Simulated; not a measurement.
AlSiH7O2: several calculations on one system

## 1. Relaxation

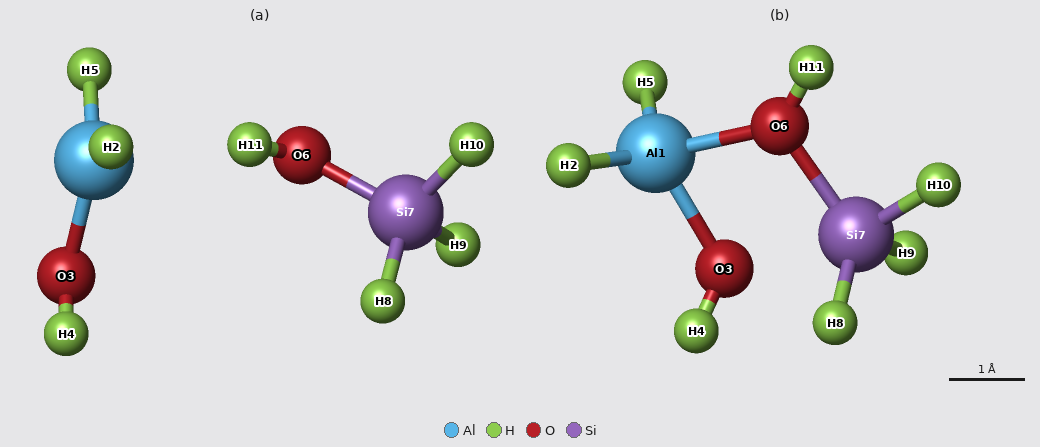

The structure of AlSiH7O2 before (left) and after (right) a relaxation, at one scale.

Style: ball-and-stick. Shown at a tilt.

The run was meant to prepare an end point of a later path (reaction) calculation, from a guessed geometry; whether the relaxed structure still is that end point isn't judged here.

Computed with an electronic-structure code, RKS PBE0-D4/6-31G*.

The input:
```yaml
crystal:
  periodic: [false, false, false]
  atoms:
    - { symbol: Al, position_ang: [-0.157535, -0.371652, -0.501726] }
    - { symbol: H, position_ang: [-0.513331, -0.681382, 1.001319] }
    - { symbol: O, position_ang: [1.404999, -0.750657, -1.09122] }
    - { symbol: H, position_ang: [2.091438, -1.080095, -0.503522] }
    - { symbol: H, position_ang: [-1.219715, 0.130207, -1.560652] }
    - { symbol: O, position_ang: [-0.012827, 1.849201, 1.461336] }
    - { symbol: Si, position_ang: [0.847822, 2.825792, 2.50566] }
    - { symbol: H, position_ang: [1.863283, 2.044851, 3.27201] }
    - { symbol: H, position_ang: [1.526598, 3.836511, 1.658049] }
    - { symbol: H, position_ang: [-0.043577, 3.511119, 3.484819] }
    - { symbol: H, position_ang: [-0.331756, 0.986806, 1.818128] }
basis:
  gaussian: { orbitals: "6-31G*" }
hamiltonian:
  xc: pbe0
  dispersion: d4
relax:
  f_tol: 0.03
  max_steps: 50
```

Command:
```bash
dft run input.yaml --threads 1 --pin off --max-ram 2048MiB --backend cpu --events-out ev --progress --plain --runs-dir out
```

Question: Describe what moved and what it gained.

Answer: O3 moves most after the best rigid fit: 2.00 Å. By element the largest moves are O 2.00 Å, H 1.55 Å, Si 1.07 Å, Al 0.69 Å. Among the contacts that change: O3–Si7 5.103 → 2.061 Å, Al1–Si7 4.503 → 2.984 Å, Al1–O6 2.968 → 1.903 Å, O6–Si7 1.669 → 1.785 Å. New bonds form, among them: Al1–O6 (2.97 → 1.90 Å). Bond angles that change, for instance: O6–Si7–H10 111.8° → 90.9°, O6–Si7–H9 106.1° → 117.9°, O6–Si7–H8 111.5° → 119.3°. Among other motions, torsion angles change about Al1–O3 by about 35°. Over 20 accepted moves (22 points after the start) the energy falls by 1.023 eV. The largest force component goes from 0.91 to 0.0047 eV/Å. The line search rejected the trial steps at points 16, 21 of the run, counted from 0.

## 2. Relaxation

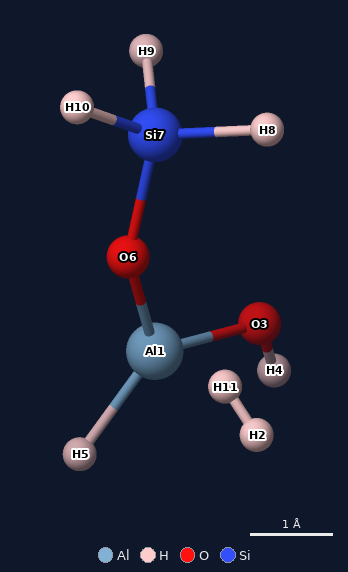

Starting structure of AlSiH7O2. Style: ball-and-stick. Shown from a free direction.

The run was meant to prepare an end point of a later path (reaction) calculation, from a guessed geometry; whether the relaxed structure still is that end point isn't judged here.

The calculation used RKS PBE0-D4/6-31G* in the program.

Input file:
```yaml
crystal:
  periodic: [false, false, false]
  atoms:
    - { symbol: Al, position_ang: [0.128007, 0.523044, -0.178498] }
    - { symbol: H, position_ang: [-0.612513, -0.922207, 2.053289] }
    - { symbol: O, position_ang: [1.682228, -0.075659, -0.536991] }
    - { symbol: H, position_ang: [1.80849, -0.685228, -1.270105] }
    - { symbol: H, position_ang: [-1.169531, 0.092834, -0.964518] }
    - { symbol: O, position_ang: [0.006835, 1.715596, 1.090097] }
    - { symbol: Si, position_ang: [0.843082, 2.722649, 2.084351] }
    - { symbol: H, position_ang: [1.567331, 1.954977, 3.139281] }
    - { symbol: H, position_ang: [1.842766, 3.537013, 1.333618] }
    - { symbol: H, position_ang: [-0.107927, 3.652621, 2.754749] }
    - { symbol: H, position_ang: [-0.533369, -0.21494, 2.038927] }
basis:
  gaussian: { orbitals: "6-31G*" }
hamiltonian:
  xc: pbe0
  dispersion: d4
relax:
  f_tol: 0.03
  max_steps: 50
```

Run as
```bash
dft run input.yaml --threads 1 --pin off --max-ram 2048MiB --backend cpu --events-out ev --progress --plain --runs-dir out
```

Predict the outcome.

Answer. The atom that moves furthest after the best rigid fit is H11 (0.40 Å). Largest moves by element: H 0.40 Å, O 0.19 Å, Si 0.13 Å, Al 0.10 Å. Near-neighbour distances that change, for instance: Al1–O6 1.745 → 1.701 Å, H2–H11 0.712 → 0.746 Å. Bond angles that change, for instance: Al1–O6–Si7 145.4° → 148.3°. After 9 geometry steps the energy has fallen by 0.096 eV. Largest force component: 1.5 eV/Å at the start, 0.026 eV/Å at the end. The forces were under the threshold at step 4 (counted from 0), but the run went on from there.

The structure at the end:

```xyz
11

Al    0.1271    0.6206   -0.1508
H    -0.5549   -1.2699    1.8703
O     1.6509   -0.0721   -0.4852
H     1.7333   -0.7598   -1.1523
H    -1.1895    0.1945   -0.9098
O     0.0704    1.8674    1.0047
Si    0.8809    2.8389    2.0538
H     1.5526    2.0401    3.1206
H     1.9214    3.6458    1.3527
H    -0.0787    3.7782    2.6988
H    -0.6581   -0.5830    2.1413
```

The end point in the same view:

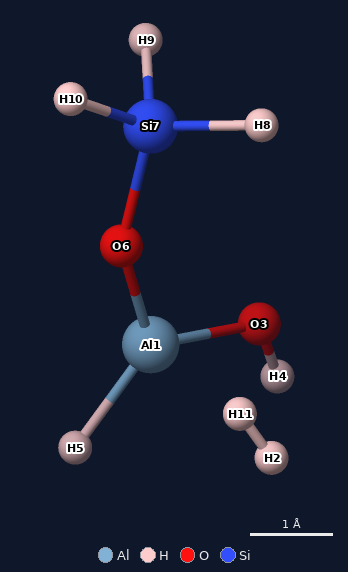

Limits of the set-up: the start holds two separate molecules, 2.2 Å apart at their closest, whose relative position is a soft coordinate.

## 3. Path

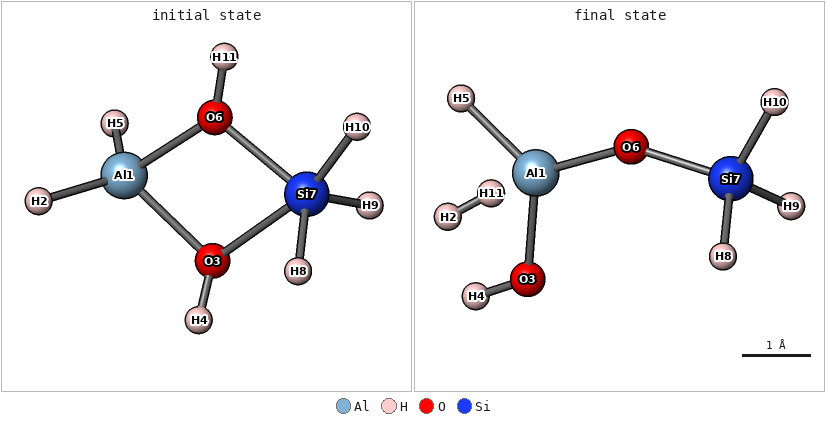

The two relaxed end points of a path for AlSiH7O2. The picture is a ball-and-stick view, seen at a tilt.

Method: RKS PBE0-D4/6-31G*.

Run with 7 movable images; climbing image; force threshold 0.05 eV/Å; iteration limit 60.

Start:
```xyz
11

Al   -0.2635    0.0440    0.0531
H    -0.3008   -1.4700    0.5580
O     1.3962    0.7817    0.1948
H     2.1627    0.2096    0.3163
H    -1.1483    0.5538   -1.1670
O    -0.4738    1.2585    1.5028
Si    1.0984    2.0556    1.7869
H     2.1884    1.2969    2.4613
H     1.4964    3.1513    0.8715
H     0.5239    2.8229    2.9600
H    -1.2244    1.5964    2.0064
```

End:
```xyz
11

Al    0.1373    0.7756   -0.2068
H    -0.7823   -1.2393    1.5872
O     1.6110   -0.0100   -0.5598
H     1.6637   -0.6329   -1.2906
H    -1.1775    0.5423   -1.0483
O     0.1362    1.9022    1.0674
Si    0.9802    2.6913    2.2363
H     1.5385    1.7357    3.2376
H     2.1121    3.4704    1.6559
H     0.0757    3.6417    2.9419
H    -0.8394   -0.5763    1.9233
```

**What barrier does the band find between them, and by what path?**

The energy climbs by 0.90 eV to image 4 and then falls by 1.14 eV, so the end point sits at −0.24 eV. Breaking: Al1–H2 (1.60 → 1.77 at the top → 2.85 Å), O3–Si7 (2.06 → 3.51 at the top → 3.94 Å), O6–H11 (0.96 → 1.20 at the top → 2.80 Å). Forming: H2–H11 (3.51 → 1.10 at the top → 0.75 Å). The band converged in 31 iterations. The largest component of the band force went from 7.5 to 0.047 eV/Å. The climbing image converged on the top of the path. Its vibrational analysis gives one imaginary mode (1305i cm⁻¹), as a transition state must have.

Energies of the converged images:

```tsv
image	path (Å)	E (eV)
0	0.00	0.000
1	1.09	0.072
2	2.17	0.104
3	3.26	0.307
4	4.34	0.903
5	4.91	0.101
6	5.48	-0.183
7	6.05	-0.236
8	6.62	-0.242
```

The geometry at the top of the path:

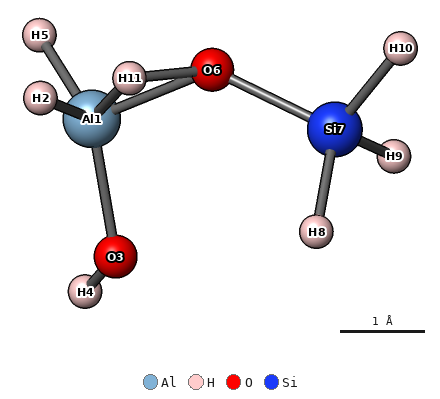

Cost: 15 min on 1 thread of Arm Neoverse V1 (shared host), peak memory 0.17 GiB.
